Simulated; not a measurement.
# puckered SnS 3 layers: electron bands

Puckered SnS 3 layers; a = 4.266 Å and b = 4.018 Å in the plane. The bands below were computed with PBE (a plane-wave cutoff of 420 eV and 10 × 12 × 1 k-points). Zero is the top of the valence band.

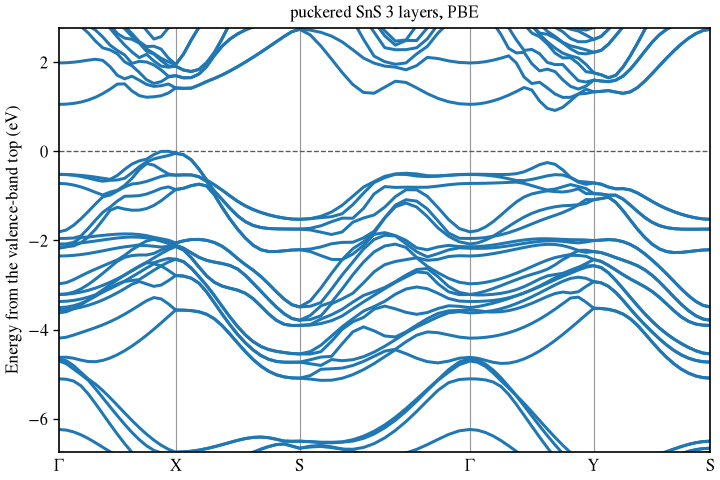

On the lines shown, the highest filled state is between X and Γ (about 6 % of the way from X), the lowest empty one between Y and Γ (about 31 % of the way from Y). The gap between them is 0.92 eV and indirect; the smallest vertical gap is 1.21 eV, between Y and Γ (about 31 % of the way from Y). PBE as a rule gives too small a gap, so the measured one is probably larger. Spin–orbit coupling is left out.

| point | highest filled (eV) | lowest empty (eV) | difference (eV) |
| --- | --- | --- | --- |
| Γ | −0.51 | 1.05 | 1.57 |
| X | −0.04 | 1.42 | 1.47 |
| S | −1.53 | 2.74 | 4.26 |
| Y | −0.71 | 1.33 | 2.04 |

The run (SCF, bands and DOS, PBE-D3(BJ), SnS, 12 atoms, k-mesh 10×12×1, cutoff 420 eV) took 67 s on 4 threads of Intel Xeon Platinum 8488C (Sapphire Rapids), shared host.
